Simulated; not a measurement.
# GeH (chair monolayer): the gap up the ladder of methods

Aim: the gap of GeH (chair monolayer) at several levels of theory on one structure, with the time that each takes.

Main program and level: unnamed code; density functionals, hybrids and G0W0, plane waves, PAW.

### Step 1. The starting structure

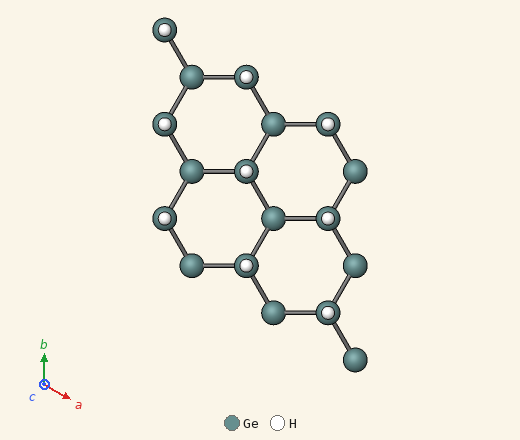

The starting structure, seen from above (germanium teal, hydrogen white). 3×3×1 cells are drawn.

The cell holds 4 atoms: 2 Ge and 2 H. Cell: a = 4.043 Å, b = 4.043 Å, c = 30.900 Å, α = 90.0°, β = 90.0°, γ = 120.0°. Vacuum lies along c.

The structure was relaxed with PBE-D3(BJ). The runs that relaxed it are not among those shown. The Coulomb interaction is cut off across the vacuum.

### Step 2. PBE on the 6×6×1 mesh

Levels along a band path, at the cheap level, show where the edges lie and whether the meshes to come will hold them.

This step: DFT, PBE, plane waves, PAW; PAW set soft_1.

File input.yaml:

```yaml
crystal:
  lattice:
    - [4.0431653159, 0.0, 0.0]
    - [-2.0215826579, 3.5014838753, 0.0]
    - [0.0, 0.0, 30.9]
  atoms:
    - { symbol: Ge, position: [0.3333333333, 0.6666666667, 0.5119965638] }
    - { symbol: Ge, position: [0.6666666667, 0.3333333333, 0.4880034362] }
    - { symbol: H, position: [0.3333333333, 0.6666666667, 0.5621445793] }
    - { symbol: H, position: [0.6666666667, 0.3333333333, 0.4378554207] }
  periodic: [true, true, false]
kpoints:
  mp_grid: { grid: [6, 6, 1] }
  band_path:
    path:
      - [0, 0, 0]
      - [0.5, 0, 0]
      - [0.3333333333333, 0.3333333333333, 0]
      - [0, 0, 0]
    npoints: 10
hamiltonian:
  xc: pbe
  pseudopotentials: { kind: paw, paw: { folder: soft_1 } }
scf:
  occupations: { method: fermi_dirac, width: 0.02 }
  n_extra_bands: 5
output:
  eigenvalues: true
  forces: true
  stress: true
  write_density: true
  write_potential: true
  elf: true
  volumetric_format: npy
```

On the command line:

```
$ dft run input.yaml --threads 4 --pin off --max-ram 17510MiB --backend cpu --events-out ev --progress --plain --runs-dir out
```

Numbers of over 12 decimals in the logs are rounded to 6 here.

Log:

```text
scf.n_extra_bands = 5 over 15 filled bands (N_el = 30.0): the run solves 20 bands
Engine: dft, x86_64-unknown-linux-gnu
Pseudopotentials: kind: paw
Pseudopotential: Ge, paw, valence charge 14, recommended cutoff 420 eV (normal), soft_1/Ge.paw
Pseudopotential: H, paw, valence charge 1, recommended cutoff 420 eV (normal), soft_1/H.paw
Functional definition: PBE
  parameter kappa = 0.804
  parameter beta = 0.066725
  exchange = pbe_x(kappa = kappa, mu = beta*pi^2/3)
  correlation = pbe_c(beta = beta)
Crystal: 4 atoms, lattice volume = 437.454 Å³
Basis set: ecut = 420 eV, 8575 PW (Γ), exchange–correlation on 60×60×432 points (8 copies of the dense FFT grid, shifted against one another)
Bands: 20, of which v1, the nominal top of the filled ones, is band 15 counted from 1 (14 counted from 0)
Symmetry: 12 space group operations
Space group: P-3m1 (ITA 164), of the structure as read, at distance tolerance 7.6e-5 Å
k-points: 7 of 36
Non-local potential: Ge, projectors of the file, l = 0: 2, l = 1: 2, l = 2: 3, l = 3: 1
Non-local potential: H, projectors of the file, l = 0: 2, l = 1: 1
PAW form: soft (Blöchl's): semilocal exchange-correlation on the pseudo side does not see the compensation charge
PAW one-centre angular grid: Ge, 590 points (default); XC on 64 Gauss nodes
PAW one-centre angular grid: H, 110 points (default); XC on 64 Gauss nodes
Initial density: superposition of atomic densities (neutral atoms: chi_scale 0, normalization atom)
Initial wavefunctions: pseudopotential atomic-orbital guess
Functional: x = pbe(κ = 0.804, μ = 0.219515), c = pbe(β = 0.066725)
SCF iter   1: F=—  HF=-8621.824681 eV  |F-HF|=—  |Δ(HF+E_count)|=         —  Δρ=2.22e-2  dr2=1.83e0  ethr=3.10e-3  ⟨swp⟩=10.4  Hψ=934  notcnv=0
preconditioner: auto → none  [insulator: Δε(μ)=1.178 eV  Ē_g=10.029 eV  σ=0.020 eV  W_gap=1.00  n_scr=16 (ndim 8)  ℏωp=5.6 eV  f_vac=0.792  D(μ)=0.00/eV (n_scr^D=0)  ε∞_Penn≈1.3]
SCF iter   2: F=—  HF=-8621.358039 eV  |F-HF|=—  |Δ(HF+E_count)|=   4.67e-1  Δρ=8.44e-3  dr2=2.53e-1  ethr=3.10e-3  ⟨swp⟩=3.1  Hψ=265  notcnv=0  defer=7
SCF iter   3: F=—  HF=-8621.301753 eV  |F-HF|=—  |Δ(HF+E_count)|=   5.63e-2  Δρ=1.30e-3  dr2=5.26e-3  ethr=8.42e-4  ⟨swp⟩=4.0  Hψ=265  notcnv=0  defer=7
SCF iter   4: F=—  HF=-8621.300119 eV  |F-HF|=—  |Δ(HF+E_count)|=   1.63e-3  Δρ=4.61e-4  dr2=3.67e-4  ethr=1.75e-5  ⟨swp⟩=3.3  Hψ=250  notcnv=0  defer=7
SCF iter   5: F=—  HF=-8621.300257 eV  |F-HF|=—  |Δ(HF+E_count)|=   1.38e-4  Δρ=5.93e-5  dr2=1.09e-5  ethr=1.22e-6  ⟨swp⟩=2.3  Hψ=228  notcnv=0  defer=7
SCF iter   6: F=—  HF=-8621.300256 eV  |F-HF|=—  |Δ(HF+E_count)|=   5.77e-7  Δρ=2.28e-5  dr2=1.49e-6  ethr=3.63e-8  ⟨swp⟩=3.0  Hψ=272  notcnv=0  defer=7
SCF iter   7: F=-8621.300256 eV  HF=-8621.300256 eV  |F-HF|=7.93e-9  |Δ(HF+E_count)|=   4.59e-7  Δρ=3.49e-6  dr2=3.70e-8  ethr=3.33e-10  ⟨swp⟩=21.7  Hψ=1534  notcnv=0
SCF 1 converged in 7 iterations: F = -8621.300256 eV  dr2 = 3.70e-8
[...]
NSCF: frozen V_eff on 31 k-points
WARN: The output density's exchange-correlation potential varies sharply where the density is thin. Do not read a vacuum level from v_tot or v_xc, or from such a field of the output density. On a cell that repeats whose density bears no net charge and no dipole along the vacuum's axis use v_es (v_loc + v_h of the components); under efield.dipole_correction with no amplitude use v_es + v_field, which holds any externa [...]
SCF converged after 7 iterations
Free energy (F): -8621.300256 eV
Harris-Foulkes:  -8621.300256 eV  (|F-HF|=7.93e-9)
Internal energy: -8621.300256 eV  (E = F + TS)
E sigma→0 (E₀):  -8621.300256 eV
Fermi energy:    -4.325509 eV
--- Per-component energies (eV) ---
  E_band       = -673.029442
  E_kinetic    = 210.767142
  E_local      = -44079.379839  (includes V_loc(G=0)·N_el)
  E_nonlocal   = 438.343224
  E_hartree    = 21748.348920
  E_xc         = -159.686582
  E_vxc        = -151.308490  (∫ρ·V_xc dr)
  E_paw        = -4029.903008  (= ΣΔE_a)
  E_vpaw       = -588.135724  (= ΣTr[D̂ρ^β])
  E_aug_tail   = -0.001846  (compensation charges beyond the density's cutoff)
  E_ewald      = 17250.211733
  E_smearing   = -0.000000  (= −TS)
  E_closure    = 0.000000  (closes the sum)
  Σ components = -8621.300256   (vs F -8621.300256, Δ=0.00e0)
--- Forces (eV/Å), atoms counted from 1 ---
  atom   1  Ge    -0.00000000     0.00000000     0.00745125
  atom   2  Ge     0.00000000    -0.00000000    -0.00745125
  atom   3  H      0.00000000     0.00000000     0.01759080
  atom   4  H     -0.00000000    -0.00000000    -0.01759080
  max |Σ_I F_I| component: 9.25e-18 eV/Å
--- 2D stress c σ (N/m, compression-positive) ---
        0.410945       0.000000       0.000000
        0.000000       0.410945       0.000000
        0.000000       0.000000       0.000000
  P = ½ c Tr σ = 0.4109 N/m
--- Band table (eV; the first three rows and the last of 7) ---
  k-point 0: bands = [... 11 lower, -11.1265, -7.3873, -4.8845, -4.8845, -3.7804, -1.1088 (-1.1088°), -0.7353, -0.7353, ... 1 higher]
  k-point 1: bands = [... 11 lower, -11.1720, -7.4174, -6.8983, -5.4042, -2.4412, -0.8710 (-0.8710°), -0.7338 (-0.7338°), 0.0902, ... 1 higher]
  k-point 2: bands = [... 11 lower, -11.7382, -8.3361, -7.5320, -6.1237, -2.7966, -0.6773, -0.2744 (-0.2743°), 0.7173, ... 1 higher]
  k-point 6: bands = [... 11 lower, -13.3103, -8.1393, -7.9512, -7.9512, -0.5610, -0.3289, -0.3289, 1.9616, ... 1 higher]
  ° read free of the cell's end (the report's vacuum.weakly_bound_levels)
```

It took 1.2 s on 4 threads of AMD EPYC 9R45, shared host; peak memory 0.73 GiB.

Numbers from this step:

| Item | Value |
| --- | --- |
| filled bands | 15 |
| gap | 1.104 eV |
| valence top at | Γ |
| conduction bottom at | Γ |
| least direct gap | 1.104 eV |
| cell height | 30.90 Å |
| thickness between outer atoms | 3.841 Å |
| ionisation potential (top face) | 4.884 eV |
| electron affinity (top face) | 3.780 eV |

The gap is direct, at Γ.

### Step 3. PBE+SOC on the 6×6×1 mesh

The many-body steps leave out spin-orbit coupling, so its effect is taken from a two-component run, with twice the bands.

This step: DFT, PBE with spin-orbit coupling, plane waves, PAW; PAW set soft_1.

Edit input.yaml of step 2 so:

```diff
@@ -14,14 +14,13 @@
   band_path:
-    path:
-      - [0, 0, 0]
-      - [0.5, 0, 0]
-      - [0.3333333333333, 0.3333333333333, 0]
-      - [0, 0, 0]
-    npoints: 10
+    path: [[0.0, 0.0, 0.0], [0.5, 0.0, 0.0], [0.3333333333, 0.3333333333, 0.0]]
+    npoints: 1
 hamiltonian:
   xc: pbe
-  pseudopotentials: { kind: paw, paw: { folder: soft_1 } }
+  pseudopotentials: { kind: paw_fr, paw: { folder: soft_1 } }
 scf:
   occupations: { method: fermi_dirac, width: 0.02 }
-  n_extra_bands: 5
+  n_extra_bands: 10
+magnetization:
+  noncollinear: true
+  spin_orbit: true
 output:
@@ -30,5 +29 @@
   stress: true
-  write_density: true
-  write_potential: true
-  elf: true
-  volumetric_format: npy
```

Log:

```text
[...]
non-collinear run that drives no moment, with spin-orbit: no starting moment large enough to seed its density (crystal.atoms[].spin), no starting occupations that ask for one, no magnetisation constraint and no magnetic field, so the semilocal B_xc is pinned to zero
Crystal: 4 atoms, lattice volume = 437.454 Å³
Basis set: ecut = 420 eV, 8575 PW (Γ), exchange–correlation on 60×60×432 points (8 copies of the dense FFT grid, shifted against one another)
Bands: 40, of which v1, the nominal top of the filled ones, is band 30 counted from 1 (29 counted from 0)
Symmetry: 12 space group operations + 12 with time reversal
[...]
k-points: 7 of 36
Projection manifold: j_resolved (fully-relativistic pseudo-atomic orbitals)
[...]
atom   2  Ge     0.00000000    -0.00000000    -0.00788402
  atom   3  H      0.00000000     0.00000000     0.01577836
  atom   4  H     -0.00000000    -0.00000000    -0.01577836
  max |Σ_I F_I| component: 3.61e-20 eV/Å
--- 2D stress c σ (N/m, compression-positive) ---
        0.404332       0.000000       0.000000
        0.000000       0.404332       0.000000
        0.000000       0.000000       0.000000
  P = ½ c Tr σ = 0.4043 N/m
--- Band table (eV; the first three rows and the last of 7) ---
  k-point 0: bands = [... 26 lower, -4.9789, -4.9789, -4.7899, -4.7899, -3.7794, -3.7794, -1.1145 (-1.1145°), -1.1145 (-1.1145°), ... 6 higher]
  k-point 1: bands = [... 26 lower, -6.8982, -6.8982, -5.4028, -5.4028, -2.4416, -2.4416, -0.8720 (-0.8720°), -0.8720 (-0.8720°), ... 6 higher]
  k-point 2: bands = [... 26 lower, -7.5342, -7.5342, -6.1225, -6.1225, -2.7959, -2.7959, -0.6766, -0.6766, ... 6 higher]
  k-point 6: bands = [... 26 lower, -7.9628, -7.9628, -7.9287, -7.9287, -0.5605, -0.5605, -0.3408, -0.3408, ... 6 higher]
  ° read free of the cell's end (the report's vacuum.weakly_bound_levels)
[key lines of the parts left out:]
SCF converged after 7 iterations
Magnetization: |M| = 0.0000 μB,  M = (+0.0000, +0.0000, +0.0000) μB
Free energy (F): -8621.498322 eV
Fermi energy:    -4.284632 eV
```

Wall time 3.9 s (4 threads); peak memory 1.5 GiB; 15 s of CPU time.

This step gave:

```yaml
gap: 1.010 eV
valence_top_at: Γ
conduction_bottom_at: Γ
least_direct_gap: 1.010 eV
cell_height: 30.90 Å
thickness_between_outer_atoms: 3.841 Å
ionisation_potential_top_face: 4.790 eV
electron_affinity_top_face: 3.779 eV
```

The gap stands −0.09 eV against PBE.

### Step 4. HSE06 on the 3×3×1 mesh

The screened hybrid is the usual rung above semilocal functionals: a quarter of exact exchange, cut off beyond a few ångström.

This step: DFT, HSE06, plane waves, PAW; PAW set soft_1.

Edit input.yaml of step 3 so:

```diff
@@ -12,3 +12,3 @@
 kpoints:
-  mp_grid: { grid: [6, 6, 1] }
+  mp_grid: { grid: [3, 3, 1] }
   band_path:
@@ -17,13 +17,8 @@
 hamiltonian:
-  xc: pbe
-  pseudopotentials: { kind: paw_fr, paw: { folder: soft_1 } }
+  xc: hse06
+  pseudopotentials: { kind: paw, paw: { folder: soft_1 } }
 scf:
-  occupations: { method: fermi_dirac, width: 0.02 }
-  n_extra_bands: 10
-magnetization:
-  noncollinear: true
-  spin_orbit: true
+  occupations: { method: fixed }
+  n_extra_bands: 5
 output:
   eigenvalues: true
-  forces: true
-  stress: true
```

Log:

```text
[...]
davidson cushion auto → on  (no smearing: the cushion is to keep the highest requested band from converging to the state above it; pin scf.eigensolver.cushion to override)
Crystal: 4 atoms, lattice volume = 437.454 Å³
Basis set: ecut = 420 eV, 8575 PW (Γ)
Bands: 20, of which v1, the nominal top of the filled ones, is band 15 counted from 1 (14 counted from 0)
[... 1 set-up line as in the run before ...]
[...]
k-points: 3 of 9
[...]
Internal energy: -8622.819229 eV  (E = F + TS)
E sigma→0 (E₀):  -8622.819229 eV
Fermi energy:    -5.275886 eV
[...]
--- Band table (eV) ---
  k-point 0: bands = [... 11 lower, -12.1067, -8.0837, -5.2759, -5.2759, -3.2914, -0.8063, -0.3528, -0.2461, ... 1 higher]
  k-point 1: bands = [... 11 lower, -12.7220, -9.0200, -8.2376, -6.6003, -2.3884, -0.2689, 0.1731, 0.9090, ... 1 higher]
  k-point 2: bands = [... 11 lower, -14.4441, -8.7279, -8.6777, -8.6777, -0.1886, 0.1793, 0.1793, 2.5545, ... 1 higher]
  the weakly bound empty levels are not read free of the cell's end (exact_exchange)
[key lines of the parts left out:]
Free energy (F): -8622.819229 eV
```

Wall time 9.5 s (4 threads); peak memory 1 GiB; 32 s of CPU time.

Numbers from this step:

| Quantity | Value |
| --- | --- |
| gap | 1.984 eV |
| valence top at | Γ |
| conduction bottom at | Γ |
| least direct gap | 1.984 eV |
| ionisation potential (top face) | 5.276 eV |
| electron affinity (top face) | 3.291 eV |

The gap stands +0.88 eV against PBE.

### Step 5. G0W0@PBE, 3×3×1 mesh, 351 empty bands, screening to 50 eV, PAW set soft_1 files

G0W0 replaces the xc potential by the self-energy, built once from these orbitals. Only a window of levels is corrected, while the sums run over the empty bands that the input names. This step takes PAW set soft_1 files.

This step: G0W0 on PBE, plane waves, PAW; PAW set soft_1.

Edit input.yaml of step 4 so:

```diff
@@ -13,7 +13,4 @@
   mp_grid: { grid: [3, 3, 1] }
-  band_path:
-    path: [[0.0, 0.0, 0.0], [0.5, 0.0, 0.0], [0.3333333333, 0.3333333333, 0.0]]
-    npoints: 1
 hamiltonian:
-  xc: hse06
+  xc: pbe
   pseudopotentials: { kind: paw, paw: { folder: soft_1 } }
@@ -21,4 +18,8 @@
   occupations: { method: fixed }
-  n_extra_bands: 5
-output:
-  eigenvalues: true
+  convergence: { dr2_threshold: 1.0e-10 }
+gw:
+  n_empty_bands: 351
+  ecut_chi: 50.0
+  qp_bands: [v2, c2]
+  qp_kpoints: band_edges
+  screening: { model: contour_deformation }
```

Log:

```text
[...]
Crystal: 4 atoms, lattice volume = 437.454 Å³
Basis set: ecut = 420 eV, 8575 PW (Γ)
Bands: 19, of which v1, the nominal top of the filled ones, is band 15 counted from 1 (14 counted from 0)
[... 1 set-up line as in the run before ...]
[...]
k-points: 3 of 9
[...]
0    16     -3.7236    -9.6294    -3.7803   -13.9437  0.6855    -3.1660    -3.1895  root
     0    17     -1.0820    -3.2046    -2.6868    -6.0481  0.7368    -0.9236    -0.9252  root
     1    14     -7.4765   -16.1348     2.9810   -12.6572  0.6623    -7.9940    -7.9732  root
     1    15     -6.0460   -15.4134     2.1208   -13.0719  0.6703    -6.2699    -6.2667  root
     1    16     -2.7267    -7.3909    -3.8219   -11.4765  0.6876    -2.4582    -2.4632  root
     1    17     -0.6316    -4.6091    -3.5716    -8.3877  0.6868    -0.4259    -0.4246  root
[key lines of the parts left out:]
SCF converged after 9 iterations
Free energy (F): -8620.936035 eV
Fermi energy:    -4.802616 eV
```

Wall time 6.4 s (4 threads); peak memory 1.8 GiB; 23 s of CPU time.

Numbers from this step:

| Item | Value |
| --- | --- |
| bands summed | 366 |
| plane waves in the screening matrix | 365 |
| G0W0 gap on the mesh | 1.766 eV |
| k of the valence top | 0, 0, 0 |
| k of the conduction bottom | 0, 0, 0 |
| starting gap on the mesh | 1.079 eV |
| least direct G0W0 gap on the computed points | 1.766 eV |

The gap on the mesh goes from 1.08 eV to 1.77 eV, a correction of +0.69 eV. Between the two edge states, bare exchange in place of the xc potential would open the gap by 6.33 eV, and correlation takes back 5.64 eV. The start differs from the 1.10 eV found before because the density comes from another mesh.

### Step 6. The ladder

Times are wall times on 4 threads of AMD EPYC 9R45, shared host, good to a factor of about two. G0W0 rows are gaps on the mesh, lowered by the amount that the mesh misses the start's edges, a rough step that assumes the same correction there, and left as they are where G0W0 moved an edge. Each GW time includes its own self-consistent start, and the row with a band path holds that path's cost.

```csv
level,mesh,"empty bands, cutoff",gap (eV),least direct gap (eV),time
PBE,6×6×1,-,1.10,1.10,1.2 s
PBE+SOC,6×6×1,-,1.01,1.01,3.9 s
HSE06,3×3×1,-,1.98,1.98,9.5 s
G0W0@PBE,3×3×1,"351, 50 eV",1.77,-,6.4 s
```

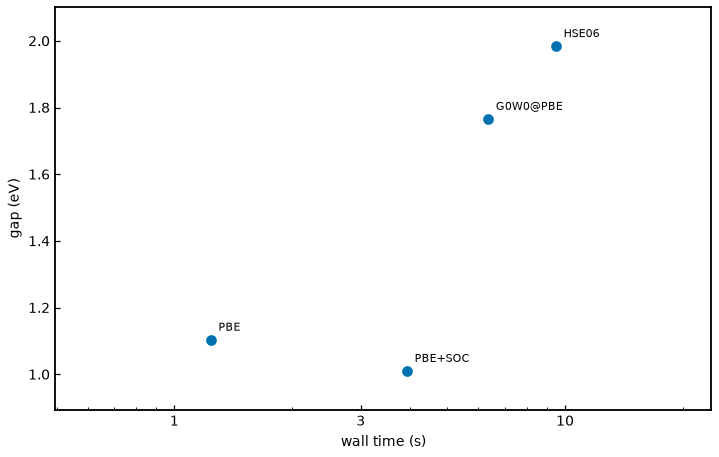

Gap against wall time for each level.

### Step 7. Results

```yaml
pbe: 1.10 eV
pbe_soc: 1.01 eV
hse06: 1.98 eV
g0w0_pbe: 1.77 eV (366 bands)
how_g0w0_is_read: gap on the mesh, lowered by the amount that the mesh misses the start's edges, a rough step that assumes the same correction there
known_limits: not at the basis limit; coarse mesh for a sheet; no spin-orbit coupling
```

In words: The lowest rung within 0.25 eV of G0W0@PBE is HSE06 (1.98 eV). Of the functionals, HSE06 lies nearest G0W0@PBE (+0.22 eV). Spin-orbit coupling changes the PBE gap by −0.09 eV; only rows marked SOC hold it. Bands and cutoff are finite, so the gap is not at the basis limit. The miss can reach some tenths of an eV and take either sign; the mesh is an error of its own. The mesh in the plane is coarse for a sheet; gap and any exciton binding can still move on denser ones.

[Paths, hosts, dates, memory and timing lines, banners, echoed tables and standing remarks are left out of the program output.]

[Logs are printed without paths, hosts, clocks, repeated set-up lines and the standing remarks that a program may print on its own settings, such as how far it seeks lower states.]

[Runs of the session that timed out or met a known fault of the program may be left out.]

[Cells called generated may have been cut or substituted from an entry of the Crystallography Open Database or the Materials Project.]

[Hosts, paths, dates, database ids (printed as entryN), source tags and the programs' standing remarks are cut or masked in the printed files.]
